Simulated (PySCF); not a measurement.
The calculation's input:

```
{"job": {"kind": "epr", "basis": "pcH-1"}, "charge": 1, "multiplicity": 2}
Cl    -2.918259    -0.373723     0.084327
C     -1.245931    -0.212417     0.022599
C     -0.473385    -1.320367    -0.327694
O      0.798796    -1.317739    -0.411364
Si     1.813256     0.038281    -0.109353
O      0.732299     1.183212     0.283445
C     -0.657907     1.118679     0.344033
H     -0.965474    -2.266876    -0.551331
H      2.393578     0.258643    -1.420472
H      2.564237    -0.415242     1.045376
H     -1.069481     1.879116    -0.341226
H     -0.970530     1.427748     1.355631
```

Run with:

```sh
OMP_NUM_THREADS=1 python probes_run.py task.json out
```

Geometry: GFN2-xTB.

Theory: PySCF 2.14.0, density-fitted response routines, UKS B3LYP, pcH-1 on C Cl H O Si, non-relativistic, mean-field spin-orbit, GIAO.

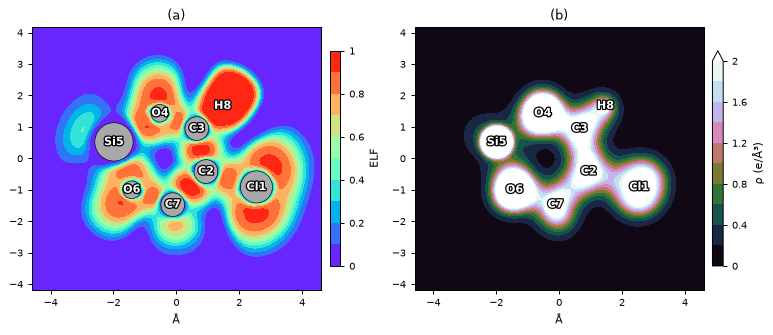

C3H5ClO2Si (charge +1, doublet). (a) ELF; (b) total electron density on the plane of atoms C2, C3 and H8. Grey discs cover the atomic cores in the ELF map.

**What do the fields say about this system?**

Atoms in the plane: Cl, C, O, Si and H. C–O (1.27 Å): ρ at the midpoint is about 2.8 e/Å³; the ELF peaks at about 0.85 between the atoms: a polar covalent bond. C–C (1.40 Å): ρ at the midpoint is about 2.1 e/Å³; the ELF peaks at about 0.95 between the atoms (localised, covalent bonding). Si–O (1.62 Å): ρ is about 1.2 e/Å³ halfway; the ELF peaks at about 0.85 between the atoms: a polar covalent bond. C–Cl (1.68 Å): ρ is about 1.6 e/Å³ halfway; the ELF peaks at about 0.90 between the atoms; localised, covalent bonding. C–H (1.09 Å): ρ at the midpoint is about 2.2 e/Å³; the ELF climbs to about 1 towards the hydrogen, as it does in any bond to H (a covalent bond by its length). The ELF also peaks beside Cl1, O6 and O4, away from the bonds: non-bonding electrons, paired or unpaired.

The PySCF run behind this (12 atoms in its input) took 75 s of wall time on one thread of Arm Neoverse V1, with a peak memory of 0.93 GiB. The host was shared with other jobs, which can slow a run.
